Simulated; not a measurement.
**Tungsten, beta-Sn type under RPBE: ground state and equation of state**

Aim: take tungsten in the beta-Sn type structure, relax it, solve it on a dense k-mesh, then scale the cell to 7 volumes from 88 to 112 % of the relaxed one and try a fit of the equation of state. Spin polarisation is left out. The k-meshes are 13×13×9 for the relaxation; 22×22×11 for the dense run; 15×15×8 for the volumes.

Program: an electronic-structure code. Level of theory: DFT RPBE, plane waves (420 eV) with PAW, scalar-relativistic; PAW files made under PBE, frozen cores solved again for the functional. These are calculated values, not measurements.

### 1 The structure to begin with

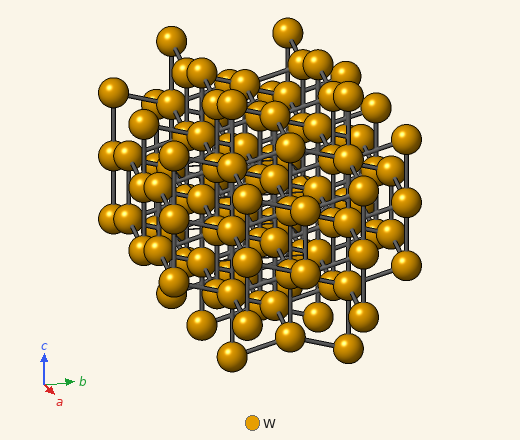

Start, viewed slightly off an axis; tungsten amber. 2×1×2 conventional cells are drawn; the run uses a primitive one. Any atoms on the faces are drawn again on the opposite ones, and bonded neighbours outside are added.

Coordinates:

```cif
data_structure
_symmetry_space_group_name_H-M 'P 1'
_symmetry_Int_Tables_number 1
_cell_length_a 3.7583
_cell_length_b 3.7583
_cell_length_c 3.7583
_cell_angle_alpha 97.454
_cell_angle_beta 97.454
_cell_angle_gamma 137.779
_cell_volume 33.28
loop_
_atom_site_label
_atom_site_type_symbol
_atom_site_fract_x
_atom_site_fract_y
_atom_site_fract_z
_atom_site_occupancy
W1 W 0.00000 0.00000 0.00000 1
W2 W 0.75000 0.25000 0.50000 1
```

### 2 Relaxing cell and atoms

The input, input.yaml:

```yaml
crystal:
  lattice:
    - [-2.4791836024, 2.4791836024, 1.3536342469]
    - [2.4791836024, -2.4791836024, 1.3536342469]
    - [2.4791836024, 2.4791836024, -1.3536342469]
  atoms:
    - { symbol: W, position: [0.0, 0.0, 0.0] }
    - { symbol: W, position: [0.75, 0.25, 0.5] }
hamiltonian:
  xc: rpbe
  pseudopotentials:
    kind: paw
    paw:
      W: "pseudopotentials/W.paw"
basis:
  ecutwfc: 420
  fft_grid_basis: typed
kpoints:
  mp_grid: { grid: [13, 13, 9], shift: [0, 0, 0] }
magnetization:
  spin_polarized: false
scf:
  occupations: { method: fermi_dirac, width: 0.1 }
relax:
  max_steps: 60
  f_tol: 0.01
  cell: {}
```

The program printed:

```text
Warning: crystal.symmetry: narrowed to the stabiliser of the k-point mesh — unitary ops 16 → 4; excluded 12 operations that carry a point of the 13×13×9 mesh (shift [0, 0, 0]) off the mesh (the run samples exactly the mesh kpoints.mp_grid names, as under crystal.symmetry.detect: false, and its converged state has the mesh's symmetry, not the crystal's; ε∞, the Born charges and the force constants of a linear response (`dielectric:` by the response, `phonons.method: dfpt`) are averaged over those of the crystal's operations that the state keeps within a tolerance, where `mesh_tensors`, `unaveraged_element` or `gamma_mean_max_change_ev_ang2` stands beside them; a row that `dielectric.field_direction` solves alone is averaged likewise, with nothing beside; a Γ-centred mesh of equal divisions is mapped onto itself by every operation and keeps the whole group, as does a half-shifted one under kpoints.further_shifts: images)
Warning: RAYON_NUM_THREADS=2 ignored (pool sized by the plan → 2); use --threads N
Engine: dft, x86_64-unknown-linux-gnu
Pseudopotentials: kind: paw
Pseudopotential: W, paw, valence charge 14, recommended cutoff 420 eV (normal), <dir>
Functional definition: RPBE
  parameter kappa = 0.804
  parameter beta = 0.06672455060314922
  exchange = rpbe_x(kappa = kappa, mu = beta*pi^2/3)
  correlation = pbe_c(beta = beta)
Crystal: 2 atoms, lattice volume = 33.280 Å³
Basis set: ecut = 420 eV, 673 PW (Γ), exchange–correlation on 54×54×54 points (8 copies of the dense FFT grid, shifted against one another)
Bands: 18, of which v1, the nominal top of the filled ones, is band 14 counted from 1 (13 counted from 0)
Symmetry: 4 space group operations
k-points: 413 of 1521
Non-local potential: W, projectors of the file, l = 0: 3, l = 1: 2, l = 2: 2, l = 3: 1
PAW form: soft (Blöchl's): semilocal exchange-correlation on the pseudo side does not see the compensation charge
PAW frozen core: W, regenerated for the run's functional, and the local potential with it (the file was generated under x = pbe(κ = 0.804, μ = 0.2195149727645171), c = pbe(β = 0.06672455060314922))
PAW one-centre angular grid: W, 590 points (default); XC on 64 Gauss nodes
Initial density: superposition of atomic densities (neutral atoms: chi_scale 0, normalization atom), corrected by the library's trained network
Initial wavefunctions: pseudopotential atomic-orbital guess
Functional: x = rpbe, c = pbe(β = 0.06672455060314922)
SCF iter   1: F=—  HF=-20792.747315 eV  |F-HF|=—  |Δ(HF+E_count)|=         —  Δρ=5.51e-3  dr2=4.76e-3  ethr=1.77e-3  ⟨swp⟩=5.0  Hψ=31164  notcnv=0
preconditioner: auto → Kerker (q_TF=auto, 2.651 Å⁻¹)  [metal: Δε(μ)=0.009 eV  Ē_g=5.294 eV  σ=0.100 eV  W_gap=0.02  n_scr=16 (ndim 8)  ℏωp=22.3 eV  f_vac=0.000  D(μ)=1.70/eV (n_scr^D=16)]
SCF iter   2: F=—  HF=-20792.747959 eV  |F-HF|=—  |Δ(HF+E_count)|=   6.45e-4  Δρ=3.29e-3  dr2=1.74e-3  ethr=1.70e-5  ⟨swp⟩=1.8  Hψ=12391  notcnv=0
SCF iter   3: F=—  HF=-20792.747887 eV  |F-HF|=—  |Δ(HF+E_count)|=   7.20e-5  Δρ=2.55e-4  dr2=9.15e-6  ethr=6.20e-6  ⟨swp⟩=2.7  Hψ=11798  notcnv=0
SCF iter   4: F=—  HF=-20792.747891 eV  |F-HF|=—  |Δ(HF+E_count)|=   3.67e-6  Δρ=6.80e-5  dr2=9.62e-7  ethr=3.27e-8  ⟨swp⟩=2.5  Hψ=13579  notcnv=0
iter 5 did not close the SCF: its close was put off for the readings that it lacked (scf_convergence_deferred on its scf_iter line)
SCF iter   5: F=-20792.747891 eV  HF=-20792.747891 eV  |F-HF|=1.51e-8  |Δ(HF+E_count)|=   9.61e-8  Δρ=1.53e-5  dr2=6.23e-8  ethr=3.44e-9  ⟨swp⟩=1.0  Hψ=7441  notcnv=0
SCF iter   6: F=-20792.747891 eV  HF=-20792.747891 eV  |F-HF|=5.64e-10  |Δ(HF+E_count)|=   6.21e-9  Δρ=2.75e-6  dr2=2.08e-9  ethr=2.23e-10  ⟨swp⟩=2.4  Hψ=24984  notcnv=0
SCF 1 converged in 6 iterations: F = -20792.747891 eV  dr2 = 2.08e-9
relax step   1: F+E_penalty+E_count = -20792.74789119 eV  Δ(F+E_penalty+E_count) = +0.000e0 eV  max|allowed force component| = 4.418e-4 eV/Å  Δτ_max = 0.0000 Å  P = +18.532 GPa  Ω = 33.280 Å³  (6 SCF iters, dr2 threshold 1.00e-7 eV, accepted)
Crystal: 2 atoms, lattice volume = 37.571 Å³
Basis set: ecut = 420 eV, 733 PW (Γ), exchange–correlation on 54×54×54 points (8 copies of the dense FFT grid, shifted against one another)
Initial density: handed on by an earlier stage of this run
Initial wavefunctions: those handed on with the density
iter 1 solved again at ethr=3.22e-5 eV; its pass at ethr=3.10e-3 eV (dr2=9.01e-3 eV) is discarded
SCF iter   1: F=—  HF=-20792.842391 eV  |F-HF|=—  |Δ(HF+E_count)|=         —  Δρ=5.56e-3  dr2=9.17e-3  ethr=3.22e-5  ⟨swp⟩=2.5  Hψ=48108  notcnv=0
preconditioner: auto → Kerker (q_TF=auto, 2.598 Å⁻¹)  [metal: Δε(μ)=0.002 eV  Ē_g=4.643 eV  σ=0.100 eV  W_gap=0.00  n_scr=16 (ndim 8)  ℏωp=21.0 eV  f_vac=0.000  D(μ)=2.12/eV (n_scr^D=16)]
SCF iter   2: F=—  HF=-20792.841691 eV  |F-HF|=—  |Δ(HF+E_count)|=   7.01e-4  Δρ=3.24e-3  dr2=3.16e-3  ethr=3.22e-5  ⟨swp⟩=1.0  Hψ=7434  notcnv=0
SCF iter   3: F=—  HF=-20792.841158 eV  |F-HF|=—  |Δ(HF+E_count)|=   5.33e-4  Δρ=3.93e-4  dr2=4.77e-5  ethr=1.13e-5  ⟨swp⟩=2.0  Hψ=9769  notcnv=0
SCF iter   4: F=—  HF=-20792.841151 eV  |F-HF|=—  |Δ(HF+E_count)|=   7.05e-6  Δρ=7.33e-5  dr2=9.27e-7  ethr=1.70e-7  ⟨swp⟩=2.1  Hψ=11913  notcnv=0
iter 5 did not close the SCF: its close was put off for the readings that it lacked (scf_convergence_deferred on its scf_iter line)
SCF iter   5: F=-20792.841151 eV  HF=-20792.841151 eV  |F-HF|=7.09e-9  |Δ(HF+E_count)|=   3.31e-7  Δρ=1.19e-5  dr2=4.06e-8  ethr=3.31e-9  ⟨swp⟩=2.3  Hψ=12194  notcnv=0
SCF iter   6: F=-20792.841151 eV  HF=-20792.841151 eV  |F-HF|=2.36e-10  |Δ(HF+E_count)|=   1.01e-8  Δρ=2.16e-6  dr2=1.36e-9  ethr=1.45e-10  ⟨swp⟩=2.0  Hψ=23014  notcnv=0
SCF 2 converged in 6 iterations: F = -20792.841151 eV  dr2 = 1.36e-9
relax step   2: F+E_penalty+E_count = -20792.84115090 eV  Δ(F+E_penalty+E_count) = -9.326e-2 eV  max|allowed force component| = 2.813e-3 eV/Å  Δτ_max = 0.0001 Å  P = -9.974 GPa  Ω = 37.571 Å³  energy of the carried Pulay correction = -2.081e-3 eV  (6 SCF iters, dr2 threshold 2.00e-7 eV, accepted)
Crystal: 2 atoms, lattice volume = 35.987 Å³
Basis set: ecut = 420 eV, 717 PW (Γ), exchange–correlation on 54×54×54 points (8 copies of the dense FFT grid, shifted against one another)
iter 1 solved again at ethr=2.28e-6 eV; its pass at ethr=3.10e-3 eV (dr2=6.39e-4 eV) is discarded
SCF iter   1: F=—  HF=-20792.902541 eV  |F-HF|=—  |Δ(HF+E_count)|=         —  Δρ=1.67e-3  dr2=7.22e-4  ethr=2.28e-6  ⟨swp⟩=2.1  Hψ=46748  notcnv=0
preconditioner: auto → Kerker (q_TF=auto, 2.617 Å⁻¹)  [metal: Δε(μ)=0.001 eV  Ē_g=4.858 eV  σ=0.100 eV  W_gap=0.00  n_scr=16 (ndim 8)  ℏωp=21.4 eV  f_vac=0.000  D(μ)=2.00/eV (n_scr^D=16)]
SCF iter   2: F=—  HF=-20792.902538 eV  |F-HF|=—  |Δ(HF+E_count)|=   2.60e-6  Δρ=1.00e-3  dr2=2.77e-4  ethr=2.28e-6  ⟨swp⟩=1.0  Hψ=7434  notcnv=0
SCF iter   3: F=—  HF=-20792.902511 eV  |F-HF|=—  |Δ(HF+E_count)|=   2.76e-5  Δρ=1.31e-4  dr2=5.82e-6  ethr=9.88e-7  ⟨swp⟩=2.0  Hψ=10022  notcnv=0
SCF iter   4: F=—  HF=-20792.902509 eV  |F-HF|=—  |Δ(HF+E_count)|=   1.30e-6  Δρ=2.54e-5  dr2=1.10e-7  ethr=2.08e-8  ⟨swp⟩=2.3  Hψ=11062  notcnv=0
iter 5 did not close the SCF: its close was put off for the readings that it lacked (scf_convergence_deferred on its scf_iter line)
SCF iter   5: F=-20792.902509 eV  HF=-20792.902509 eV  |F-HF|=1.27e-9  |Δ(HF+E_count)|=   4.10e-8  Δρ=4.53e-6  dr2=5.12e-9  ethr=3.94e-10  ⟨swp⟩=2.2  Hψ=9922  notcnv=0
SCF iter   6: F=-20792.902509 eV  HF=-20792.902509 eV  |F-HF|=7.28e-12  |Δ(HF+E_count)|=   1.66e-9  Δρ=5.95e-7  dr2=6.20e-11  ethr=1.83e-11  ⟨swp⟩=1.2  Hψ=19871  notcnv=0
SCF 3 converged in 6 iterations: F = -20792.902509 eV  dr2 = 6.20e-11
relax step   3: F+E_penalty+E_count = -20792.90250948 eV  Δ(F+E_penalty+E_count) = -6.136e-2 eV  max|allowed force component| = 3.166e-3 eV/Å  Δτ_max = 0.0002 Å  P = -1.462 GPa  Ω = 35.987 Å³  energy of the carried Pulay correction = -1.360e-3 eV  (6 SCF iters, dr2 threshold 2.00e-7 eV, accepted)
[... from here on, the SCF cycles and remarks between the steps are left out ...]
relax step   4: F+E_penalty+E_count = -20792.90997161 eV  Δ(F+E_penalty+E_count) = -7.462e-3 eV  max|allowed force component| = 5.000e-3 eV/Å  Δτ_max = 0.0005 Å  P = +0.393 GPa  Ω = 35.683 Å³  energy of the carried Pulay correction = -1.223e-3 eV  (6 SCF iters, dr2 threshold 2.00e-7 eV, accepted)
relax step   5: F+E_penalty+E_count = -20793.08549626 eV  Δ(F+E_penalty+E_count) = -1.755e-1 eV  max|allowed force component| = 1.008e-2 eV/Å  Δτ_max = 0.0003 Å  P = +0.669 GPa  Ω = 35.428 Å³  energy of the carried Pulay correction = -1.104e-3 eV  (6 SCF iters, dr2 threshold 2.00e-7 eV, accepted)
relax step   6: F+E_penalty+E_count = -20793.47610557 eV  Δ(F+E_penalty+E_count) = -3.906e-1 eV  max|allowed force component| = 1.269e-2 eV/Å  Δτ_max = 0.0002 Å  P = +0.079 GPa  Ω = 35.004 Å³  energy of the carried Pulay correction = -9.037e-4 eV  (6 SCF iters, dr2 threshold 2.00e-7 eV, accepted)
relax step   7: F+E_penalty+E_count = -20793.94756764 eV  Δ(F+E_penalty+E_count) = -4.715e-1 eV  max|allowed force component| = 8.893e-4 eV/Å  Δτ_max = 0.0003 Å  P = -0.370 GPa  Ω = 34.392 Å³  energy of the carried Pulay correction = -6.072e-4 eV  (6 SCF iters, dr2 threshold 2.00e-7 eV, accepted)
relax step   8: F+E_penalty+E_count = -20794.31030330 eV  Δ(F+E_penalty+E_count) = -3.627e-1 eV  max|allowed force component| = 2.302e-3 eV/Å  Δτ_max = 0.0004 Å  P = +2.326 GPa  Ω = 33.470 Å³  energy of the carried Pulay correction = -1.445e-4 eV  (6 SCF iters, dr2 threshold 2.00e-7 eV, accepted)
relax step   9: F+E_penalty+E_count = -20794.48689086 eV  Δ(F+E_penalty+E_count) = -1.766e-1 eV  max|allowed force component| = 3.135e-5 eV/Å  Δτ_max = 0.0006 Å  P = +1.372 GPa  Ω = 33.079 Å³  energy of the carried Pulay correction = +3.911e-5 eV  (6 SCF iters, dr2 threshold 2.00e-7 eV, accepted)
relax step  10: F+E_penalty+E_count = -20794.49252659 eV  Δ(F+E_penalty+E_count) = -5.636e-3 eV  max|allowed force component| = 2.623e-3 eV/Å  Δτ_max = 0.0033 Å  P = -0.140 GPa  Ω = 33.170 Å³  energy of the carried Pulay correction = -7.218e-6 eV  (6 SCF iters, dr2 threshold 2.00e-7 eV, accepted)
relax step  11: F+E_penalty+E_count = -20794.49271735 eV  Δ(F+E_penalty+E_count) = -1.908e-4 eV  max|allowed force component| = 1.010e-3 eV/Å  Δτ_max = 0.0027 Å  P = +0.014 GPa  Ω = 33.154 Å³  energy of the carried Pulay correction = +1.846e-6 eV  (6 SCF iters, dr2 threshold 2.00e-7 eV, accepted)
relax step  12: F+E_penalty+E_count = -20794.49271640 eV  Δ(F+E_penalty+E_count) = +9.504e-7 eV  max|allowed force component| = 1.561e-4 eV/Å  Δτ_max = 0.0001 Å  P = -0.008 GPa  Ω = 33.156 Å³  energy of the carried Pulay correction = +6.037e-7 eV  (8 SCF iters, accepted)
relax step  13: F+E_penalty+E_count = -20794.54766834 eV  Δ(F+E_penalty+E_count) = -5.495e-2 eV  max|allowed force component| = 2.925e-4 eV/Å  Δτ_max = 0.0000 Å  P = +2.267 GPa  Ω = 33.156 Å³  stress off target by 6.47e0 GPa  SCF on the basis re-selected at this cell (its energy is not comparable with the rows above)  (6 SCF iters)
relax step  14: F+E_penalty+E_count = -20794.55680985 eV  Δ(F+E_penalty+E_count) = -9.142e-3 eV  max|allowed force component| = 2.443e-2 eV/Å  Δτ_max = 0.0054 Å  P = +0.679 GPa  Ω = 33.306 Å³  energy of the carried Pulay correction = -6.943e-5 eV  (6 SCF iters, dr2 threshold 2.00e-7 eV, accepted)
relax step  15: F+E_penalty+E_count = -20794.55817468 eV  Δ(F+E_penalty+E_count) = -1.365e-3 eV  max|allowed force component| = 8.507e-4 eV/Å  Δτ_max = 0.0057 Å  P = -0.045 GPa  Ω = 33.380 Å³  energy of the carried Pulay correction = -1.047e-4 eV  (6 SCF iters, dr2 threshold 2.00e-7 eV, accepted)
relax step  16: F+E_penalty+E_count = -20794.55819210 eV  Δ(F+E_penalty+E_count) = -1.742e-5 eV  max|allowed force component| = 3.676e-5 eV/Å  Δτ_max = 0.0004 Å  P = +0.005 GPa  Ω = 33.373 Å³  energy of the carried Pulay correction = -1.008e-4 eV  (6 SCF iters, dr2 threshold 8.15e-8 eV, accepted)
iter 1 solved again at ethr=1.80e-8 eV; its pass at ethr=3.10e-3 eV (dr2=5.05e-6 eV) is discarded
SCF iter   1: F=—  HF=-20794.558316 eV  |F-HF|=—  |Δ(HF+E_count)|=         —  Δρ=8.91e-5  dr2=1.42e-7  ethr=1.80e-8  ⟨swp⟩=3.9  Hψ=55279  notcnv=0
SCF iter   2: F=—  HF=-20794.558296 eV  |F-HF|=—  |Δ(HF+E_count)|=   2.09e-5  Δρ=4.41e-5  dr2=3.21e-8  ethr=5.07e-10  ⟨swp⟩=1.6  Hψ=8626  notcnv=0
SCF iter   3: F=—  HF=-20794.558296 eV  |F-HF|=—  |Δ(HF+E_count)|=   9.04e-7  Δρ=2.17e-6  dr2=2.66e-10  ethr=1.15e-10  ⟨swp⟩=2.6  Hψ=12068  notcnv=0
iter 4 did not close the SCF: its close was put off for the readings that it lacked (scf_convergence_deferred on its scf_iter line)
SCF iter   4: F=-20794.558296 eV  HF=-20794.558296 eV  |F-HF|=1.82e-11  |Δ(HF+E_count)|=   1.64e-9  Δρ=3.80e-7  dr2=1.32e-11  ethr=1.00e-12  ⟨swp⟩=2.3  Hψ=12728  notcnv=0
iter 5 did not close the SCF: its close was put off for the readings that it lacked (scf_convergence_deferred on its scf_iter line)
SCF iter   5: F=-20794.558296 eV  HF=-20794.558296 eV  |F-HF|=7.28e-12  |Δ(HF+E_count)|=  1.82e-11  Δρ=4.72e-8  dr2=3.36e-13  ethr=1.00e-12  ⟨swp⟩=1.0  Hψ=7434  notcnv=0
iter 6 did not close the SCF: its close was put off for the readings that it lacked (scf_convergence_deferred on its scf_iter line)
SCF iter   6: F=-20794.558296 eV  HF=-20794.558296 eV  |F-HF|=3.64e-12  |Δ(HF+E_count)|=  3.64e-12  Δρ=9.90e-9  dr2=5.57e-15  ethr=1.00e-12  ⟨swp⟩=1.0  Hψ=7434  notcnv=0
iter 7 did not close the SCF: its close was put off for the readings that it lacked (scf_convergence_deferred on its scf_iter line)
SCF iter   7: F=-20794.558296 eV  HF=-20794.558296 eV  |F-HF|=3.64e-12  |Δ(HF+E_count)|=  7.28e-12  Δρ=1.84e-9  dr2=5.46e-16  ethr=1.00e-12  ⟨swp⟩=1.0  Hψ=7434  notcnv=0
SCF iter   8: F=-20794.558296 eV  HF=-20794.558296 eV  |F-HF|=1.82e-11  |Δ(HF+E_count)|=  1.46e-11  Δρ=3.99e-10  dr2=1.57e-17  ethr=1.00e-12  ⟨swp⟩=2.7  Hψ=19827  notcnv=0
SCF 17 converged in 8 iterations: F = -20794.558296 eV  dr2 = 1.57e-17
relax step  17: F+E_penalty+E_count = -20794.55829649 eV  Δ(F+E_penalty+E_count) = -1.044e-4 eV  max|allowed force component| = 3.754e-5 eV/Å  Δτ_max = 0.0000 Å  P = +0.002 GPa  Ω = 33.373 Å³  stress off target by 1.05e-2 GPa  SCF on the basis re-selected at this cell (its energy is not comparable with the rows above)  (8 SCF iters)
basis re-selected at this cell: Δ(F+E_penalty+E_count) = -1.044e-4 eV, ΔP = -0.003 GPa vs the last step (what re-selecting the basis moved, of the pressure what is left beyond the Pulay correction that the steps carried, after the strain that the cell walked since its last selection, with what the two solves' SCF thresholds leave and, on support functions, any second-order correction that the steps lacked; it is no measure of the basis error at this ecutwfc). This SCF's stress stands 1.05e-2 GPa from its target on what of the cell is left free (relax.cell.stress_tol is 5.00e-2 GPa) and its largest allowed force component is 3.75e-5 eV/Å (relax.f_tol is 1.00e-2 eV/Å): within both
SCF converged after 8 iterations
Free energy (F): -20794.558296 eV
Harris-Foulkes:  -20794.558296 eV  (|F-HF|=1.82e-11)
Internal energy: -20794.521188 eV  (E = F + TS)
E sigma→0 (E₀):  -20794.539742 eV
Entropy (-TS):   -0.037109 eV (-18.554 meV/atom)
Fermi energy:    21.117565 eV
--- Per-component energies (eV) ---
  E_band       = -194.659042
  E_kinetic    = 897.351642
  E_local      = -1280.373333  (includes V_loc(G=0)·N_el)
  E_nonlocal   = -0.370243
  E_hartree    = 456.307788
  E_xc         = -533.393660
  E_vxc        = -475.803124  (∫ρ·V_xc dr)
  E_paw        = -17149.677291  (= ΣΔE_a)
  E_vpaw       = -248.079434  (= ΣTr[D̂ρ^β])
  E_aug_tail   = -0.000126  (compensation charges beyond the density's cutoff)
  E_ewald      = -3184.330816
  E_core_change = -0.035149  (= ΣΔE_core)
  E_smearing   = -0.037109  (= −TS)
  E_closure    = 0.000000  (closes the sum)
  Σ components = -20794.558296   (vs F -20794.558296, Δ=0.00e0)
--- Forces (eV/Å), atoms counted from 1 ---
  atom   1  W     -0.00003754     0.00003754    -0.00000000
  atom   2  W      0.00003754    -0.00003754     0.00000000
  max |Σ_I F_I| component: 0.00e0 eV/Å
--- Stress (GPa, compression-positive) ---
        0.003545       0.006557      -0.001449
        0.006557       0.003545      -0.001449
       -0.001449      -0.001449      -0.000434
  P = ⅓ Tr σ = 0.0022 GPa (0.022 kbar)
--- Relaxed structure (15 steps of the walk, 15 accepted, 2 SCFs on fresh bases) ---
  F+E_penalty+E_count = -20794.55829649 eV   max|allowed force component| = 3.754e-5 eV/Å   (the final SCF, on the basis selected at the relaxed cell)
  cell:  # Å, volume = 33.3732 Å³
    - [-1.9140021266330751, 1.914194830976177, 1.35326810220895]
    - [1.914194830976177, -1.9140021266330751, 1.35326810220895]
    - [3.2208990239135864, 3.2208990239135864, -1.3529151638516177]
  atoms:
    - { symbol: W, position: [4.154858064694609e-5, -4.154858064694609e-5, 0.0] }
    - { symbol: W, position: [0.7499584514193531, 0.25004154858064703, 0.5000000000000001] }
```

Run time: 1.7 min. Hardware: 2 threads of Intel Xeon Platinum 8259CL at 2.50GHz (Skylake/Cascade Lake), shared host; peak memory 0.58 GiB.

The steps of the relaxation:

| step | energy change (meV/atom) | largest force (eV/Å) | pressure (GPa) | volume (Å³/atom) |
| --- | --- | --- | --- | --- |
| 1 | 0.00 | 0.0004 | 18.53 | 16.640 |
| 2 | -46.63 | 0.0028 | -9.97 | 18.786 |
| 3 | -77.31 | 0.0032 | -1.46 | 17.993 |
| 4 | -81.04 | 0.0050 | 0.39 | 17.841 |
| 5 | -168.80 | 0.0101 | 0.67 | 17.714 |
| 6 | -364.11 | 0.0127 | 0.08 | 17.502 |
| 7 | -599.84 | 0.0009 | -0.37 | 17.196 |
| 8 | -781.21 | 0.0023 | 2.33 | 16.735 |
| 9 | -869.50 | 0.0000 | 1.37 | 16.539 |
| 10 | -872.32 | 0.0026 | -0.14 | 16.585 |
| 11 | -872.41 | 0.0010 | 0.01 | 16.577 |
| 12 | -872.41 | 0.0002 | -0.01 | 16.578 |
| 13 | -899.89 | 0.0003 | 2.27 | 16.578 |
| 14 | -904.46 | 0.0244 | 0.68 | 16.653 |
| 15 | -905.14 | 0.0009 | -0.05 | 16.690 |
| 16 | -905.15 | 0.0000 | 0.00 | 16.687 |
| 17 | -905.20 | 0.0000 | 0.00 | 16.687 |

Steps that repeat a cell are solved on a basis chosen anew, so their changes of energy are no gain of the relaxation.

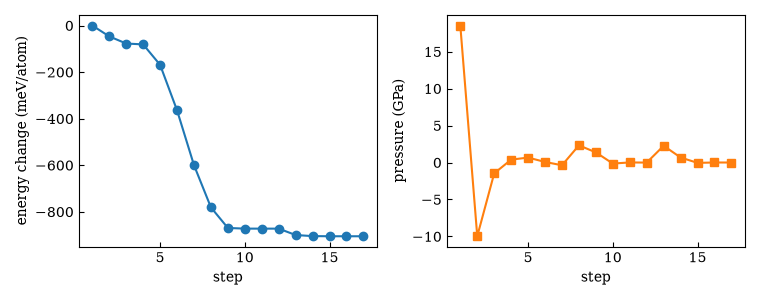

Energy and pressure over the accepted steps.

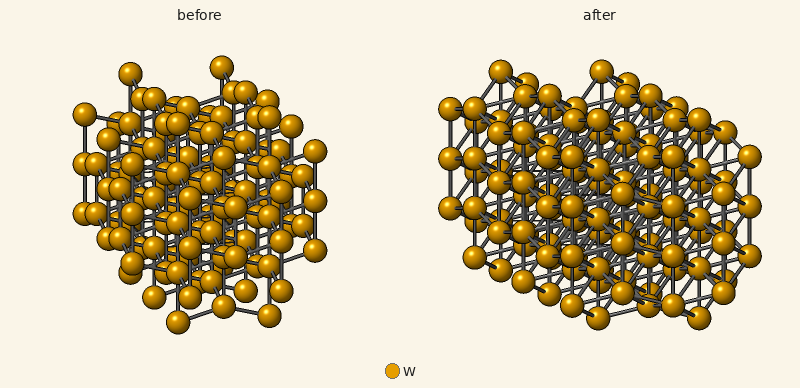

Before and after, at one scale. The cells drawn are those of the first picture.

Changes in the cell that was computed:

|  | before | after | change |
| --- | --- | --- | --- |
| a (Å) | 3.758 | 3.026 | -19.5 % |
| b (Å) | 3.758 | 3.026 | -19.5 % |
| c (Å) | 3.758 | 4.752 | +26.4 % |
| α (°) | 97.45 | 97.31 | -0.1 % |
| β (°) | 97.45 | 97.31 | -0.1 % |
| γ (°) | 137.78 | 126.88 | -7.9 % |
| volume (Å³/atom) | 16.640 | 16.687 | +0.3 % |
| shortest distance (Å) | 2.570 | 2.707 | +5.3 % |
| space group (spins left aside) | I4_1/amd | Fddd | changed |

### 3 Single point on a dense mesh

The input, input.yaml:

```yaml
crystal:
  lattice:
    - [-1.9140021266, 1.914194831, 1.3532681022]
    - [1.914194831, -1.9140021266, 1.3532681022]
    - [3.2208990239, 3.2208990239, -1.3529151639]
  atoms:
    - { symbol: W, position: [4.15486e-05, 0.9999584514, 1.0] }
    - { symbol: W, position: [0.7499584514, 0.2500415486, 0.5] }
hamiltonian:
  xc: rpbe
  pseudopotentials:
    kind: paw
    paw:
      W: "pseudopotentials/W.paw"
basis:
  ecutwfc: 420
  fft_grid_basis: typed
kpoints:
  mp_grid: { grid: [22, 22, 11], shift: [0, 0, 0] }
magnetization:
  spin_polarized: false
scf:
  occupations: { method: fermi_dirac, width: 0.1 }
```

The program printed (excerpt; [...] marks lines left out):

```text
Warning: RAYON_NUM_THREADS=2 ignored (pool sized by the plan → 2); use --threads N
[...]
[... 3 set-up lines as earlier in the session ...]
[...]
Crystal: 2 atoms, lattice volume = 33.373 Å³
Basis set: ecut = 420 eV, 651 PW (Γ)
Bands: 18, of which v1, the nominal top of the filled ones, is band 14 counted from 1 (13 counted from 0)
[... 1 set-up line as earlier in the session ...]
Space group: C2/c (ITA 15), of the structure as read, at distance tolerance 3.2e-5 Å
k-points: 1398 of 5324
[...]
SCF iter   1: F=—  HF=-20794.558535 eV  |F-HF|=—  |Δ(HF+E_count)|=         —  Δρ=5.67e-3  dr2=3.70e-3  ethr=1.77e-3  ⟨swp⟩=5.0  Hψ=103129  notcnv=0
[...]
SCF iter   6: F=-20794.559748 eV  HF=-20794.559748 eV  |F-HF|=5.38e-10  |Δ(HF+E_count)|=   1.81e-8  Δρ=2.43e-6  dr2=1.21e-9  ethr=6.57e-11  ⟨swp⟩=1.0  Hψ=70773  notcnv=0
[...]
SCF converged after 6 iterations
Free energy (F): -20794.559748 eV
[...]
E sigma→0 (E₀):  -20794.542152 eV
Entropy (-TS):   -0.035190 eV (-17.595 meV/atom)
Fermi energy:    21.130720 eV
[...]
```

Wall time 18 s (2 threads of Intel Xeon Platinum 8259CL at 2.50GHz (Skylake/Cascade Lake), shared host); peak memory 0.91 GiB.

(Continued in part 2 of 2.)
